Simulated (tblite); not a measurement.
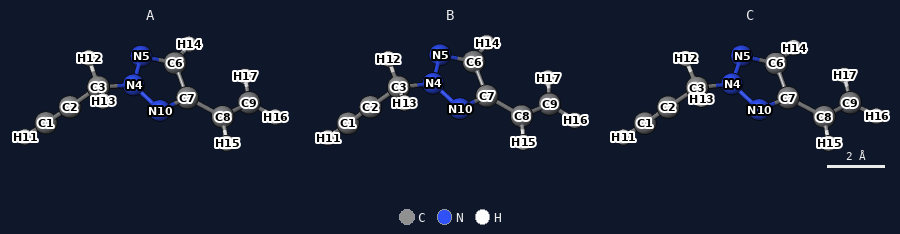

3 geometries from one relaxation of C7H7N3, in shuffled order. Style: ball-and-stick. Shown at a tilt.

These are results of GFN2-xTB geometry optimisation, gas phase (tblite), not measurements. 

Put them in the order of the run, from the start to the converged end.

C, A, B. They are steps 0, 13, 57, at +9.87 kcal/mol, +0.59 kcal/mol relative to the last. The energy falls by 9.87 kcal/mol in 57 geometry steps. H14 moves most after the best rigid fit: 0.31 Å. By element the largest moves are H 0.31 Å, C 0.11 Å, N 0.07 Å. Some distances before and after: C1–H11 1.084 → 1.049 Å, C7–N10 1.368 → 1.335 Å, C9–H17 1.108 → 1.077 Å, N4–N10 1.335 → 1.306 Å. Bond angles that change, for instance: C7–C6–H14 120.7° → 130.3°, N5–C6–H14 130.4° → 121.4°, C2–C3–H12 104.2° → 109.7°.
